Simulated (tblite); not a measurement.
C2H3Al (charge +1): property calculation

The run: property calculation of C2H3Al (AlH2(CCH)), charge +1, multiplicity 2. Method and program: GFN1-xTB, R-SCC, GBe solvent (tblite 0.8.0).

The geometry is that of the parent species in another charge or spin state. The geometry comes from this level: GFN2-xTB.

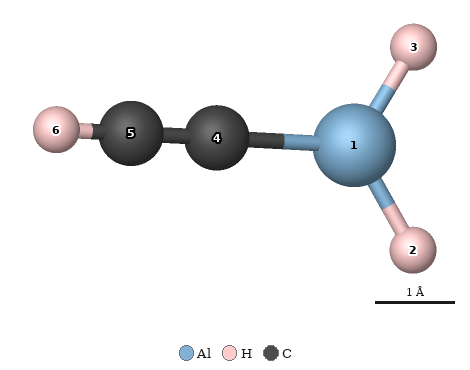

**Figure 1.** The structure (ball-and-stick view, seen at a tilt; atoms are numbered from 1 in the order of the input). Sticks mark near contacts. Bond lengths as drawn: Al–C 1.94 Å, Al–H 1.55 Å, C–C 1.21 Å and C–H 1.06 Å.

### Key numbers

- outcome: converged
- total energy: −6.555798 hartree
- basis functions: 23
- largest force: 1.906 eV/Å
- hardware: 1 thread of Arm Neoverse V1, 24 GiB of memory available, shared host
- peak memory: 0.11 GiB

### The input (xtb_job.py)
```python
import json
import numpy as np
from tblite.interface import Calculator

symbols = ["Al", "H", "H", "C", "C", "H"]
numbers = np.array([13, 1, 1, 6, 6, 1])
positions = np.array([  # bohr
    [1.203189, 2.086371, 0.015628],
    [4.128371, 2.207918, 0.104313],
    [-0.140407, 4.689582, -0.048018],
    [-0.637253, -1.091997, -0.013247],
    [-1.781142, -3.080102, -0.023886],
    [-2.772776, -4.811791, -0.034790],
])

calculator = Calculator("GFN1-xTB", numbers, positions, charge=1, uhf=1)
calculator.set("verbosity", 0)
calculator.add("gbe-solvation", 4.81, "still")
calculator.add("bond-orders")
calculator.add("molecular-multipoles")
res = calculator.singlepoint()

thr = 0.3
print(f"total energy: {res.get('energy') * 2625.4996:.8f} kJ/mol")
eps = np.atleast_2d(res.get("orbital-energies")) * 27.211386
occ = np.atleast_2d(res.get("orbital-occupations"))
filled = occ.sum(axis=0) if eps.shape[0] == 1 else occ[0]
homo = np.nonzero(filled > 0.5)[0].max()
print("  MO   occupation   energy/eV")
for i in range(max(0, homo - 4), min(eps.shape[1], homo + 5)):
    print(f"{i + 1:4d} {filled[i]:10.4f} {eps[0, i]:12.4f}")
mu = res.get("dipole") * 2.541746
print(f"Dipole moment: {np.linalg.norm(mu):.4f} D, components " + " ".join(f"{c:.4f}" for c in mu))
q = res.get("charges")
print("atom     charge    atomic energy/Eh")
for i, (s, e) in enumerate(zip(symbols, res.get("energies"))):
    print(f"{s:<2}{i + 1:<3} {q[i]:9.4f} {e:14.6f}")
bo = res.get("bond-orders")
bo = bo[..., 0] if bo.ndim == 3 else bo
print("Bond orders above {}:".format(thr))
for i in range(len(symbols)):
    for k in range(i):
        if bo[i, k] > thr:
            print(f"  {symbols[k]}{k + 1}-{symbols[i]}{i + 1}  {bo[i, k]:.3f}")
print("traceless quadrupole (xx xy yy xz yz zz, e bohr^2):", np.round(res.get("quadrupole"), 4))
out = {k: np.asarray(res.get(k)).tolist() for k in ("energy", "gradient", "charges", "dipole", "orbital-energies", "orbital-occupations", "bond-orders", "energies", "quadrupole")}
out.update(symbols=symbols, positions=(positions * 0.529177210903).tolist())
json.dump(out, open("results.json", "w"))
```

Launch command:
```bash
python xtb_job.py
```

### Log
```
total energy: -17212.24529564 kJ/mol
  MO   occupation   energy/eV
   3     2.0000     -16.4678
   4     2.0000     -14.7478
   5     1.9999     -14.6524
   6     1.9993     -14.5925
   7     1.0008     -14.2182
   8     0.0000      -8.2061
   9     0.0000      -7.8255
  10     0.0000      -7.7811
  11     0.0000      -5.1199
Dipole moment: 3.6735 D, components 1.8357 3.1819 0.0281
atom     charge    atomic energy/Eh
Al1      0.6230      -1.147034
H 2      0.0984      -0.435101
H 3      0.0986      -0.434960
C 4     -0.0425      -2.044719
C 5      0.1019      -2.008487
H 6      0.1206      -0.485497
Bond orders above 0.3:
  Al1-H2  0.686
traceless quadrupole (xx xy yy xz yz zz, e bohr^2): [-1.747  17.7102  6.8359  0.2072  0.1991 -5.0888]
```

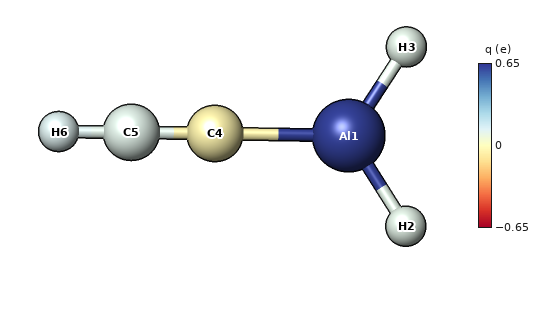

**Figure 2.** Mulliken charges, as the colour of each atom (ball-and-stick view, seen on its broad side; atoms are numbered from 1 in the order of the input). By element: Al +0.62, H +0.10 to +0.12 and C −0.04 to +0.10 e.

Timing: the tblite run behind this (6 atoms in its input) needed 0.14 s of wall time on one thread of Arm Neoverse V1. The machine was shared with other jobs, which can slow a run.
